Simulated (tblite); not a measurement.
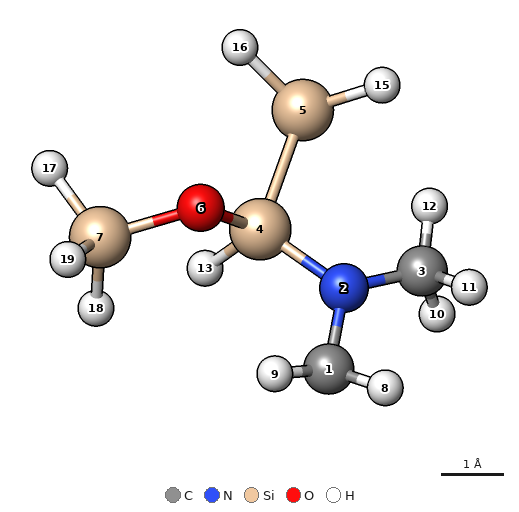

C$_{2}$H$_{12}$NOSi$_{3}$ (multiplicity 2), before the relaxation. A ball-and-stick model, seen from a free direction.

Level of theory: tblite 0.8.0, GFN2-xTB geometry optimisation, gas phase.

```xyz
19

C    -1.3085   -1.9739   -0.1592
N    -1.2090   -0.5552   -0.1777
C    -2.3866    0.1923   -0.0279
Si    0.3041    0.1688    0.2753
Si    0.1266    2.3891    0.3230
O     1.4694   -0.2576   -0.9182
Si    2.8540   -1.0043   -0.2546
H    -2.2083   -2.2358   -0.7672
H    -0.4307   -2.5047   -0.5941
H    -2.9116   -0.0657    0.9331
H    -3.1041   -0.1533   -0.8307
H    -2.2218    1.2765   -0.1102
H     0.8599   -0.2514    1.5763
H    -0.1289    2.8674    1.6749
H    -0.9089    2.8387   -0.6208
H     1.4285    2.9348   -0.1028
H     3.9020   -0.0020    0.0440
H     2.4786   -1.7152    0.9887
H     3.3856   -1.9392   -1.2594
```

What does the optimiser find from here?

Answer. The atom that moves furthest after the best rigid fit is H19 (1.51 Å). By element the largest moves are H 1.51 Å, O 1.24 Å, Si 0.61 Å, N 0.30 Å, C 0.29 Å. Among the contacts that change: Si4–Si7 2.856 → 3.199 Å, Si4–O6 1.722 → 1.627 Å, O6–Si7 1.707 → 1.617 Å, Si4–Si5 2.228 → 2.292 Å. Bond angles that change, for instance: Si4–O6–Si7 112.8° → 160.9°, H8–C1–H9 108.1° → 120.7°, N2–C1–H8 106.4° → 119.0°. Among other motions, groups turn about Si4–O6 by about 125°, O6–Si7 by about 115°. The energy falls by 1.153 eV in 169 geometry steps.

History of the run:

| step | E − E(0), eV |
| --- | --- |
| 0 | 0.0000 |
| 1 | -0.3491 |
| 2 | -0.5309 |
| 3 | -0.6171 |
| 4 | -0.7125 |
| 5 | -0.7483 |
| 6 | -0.8059 |
| 7 | -0.8441 |
| 8 | -0.8733 |
| 9 | -0.8958 |
| 10 | -0.9185 |
| 18 | -1.0187 |
| 27 | -1.0711 |
| 35 | -1.0961 |
| 43 | -1.1096 |
| 52 | -1.1163 |
| 60 | -1.1214 |
| 69 | -1.1291 |
| 77 | -1.1330 |
| 85 | -1.1345 |
| 94 | -1.1368 |
| 102 | -1.1376 |
| 110 | -1.1383 |
| 119 | -1.1428 |
| 127 | -1.1477 |
| 136 | -1.1501 |
| 144 | -1.1512 |
| 152 | -1.1519 |
| 161 | -1.1524 |
| 169 | -1.1526 |

Final geometry:

```xyz
19

C    -1.0365   -1.9004   -0.0867
N    -1.0722   -0.5430    0.0942
C    -2.3404    0.0815   -0.1882
Si    0.2374    0.3139    0.8625
Si    0.1738    2.5408    0.3248
O     1.6383   -0.2975    0.3059
Si    2.6852   -1.1775   -0.5570
H    -1.8291   -2.3725   -0.6322
H    -0.1044   -2.4019    0.0656
H    -3.1049   -0.2491    0.5219
H    -2.6772   -0.1814   -1.1945
H    -2.2486    1.1638   -0.1188
H     0.3059   -0.0747    2.2860
H    -0.8486    3.2470    1.1111
H    -0.1402    2.8479   -1.0789
H     1.4421    3.2153    0.6136
H     3.8955   -0.3605   -0.6036
H     2.8900   -2.4383    0.1556
H     2.1243   -1.4040   -1.8888
```

After the run, drawn alike:

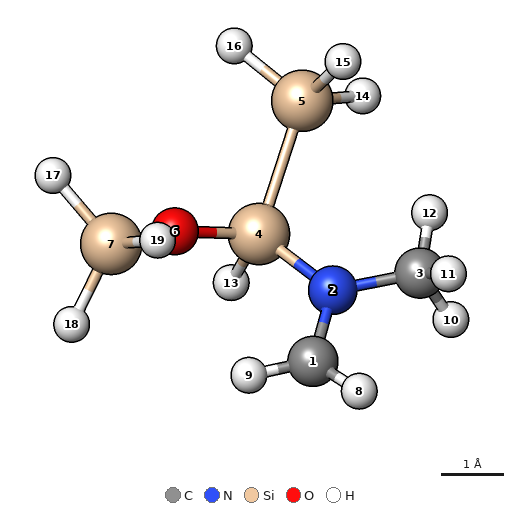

Timing: the GFN2-xTB geometry optimisation behind this (19 atoms in its input) needed 1.6 s on one thread of Arm Neoverse V1, with a peak memory of 0.18 GiB. The host was shared with other jobs.
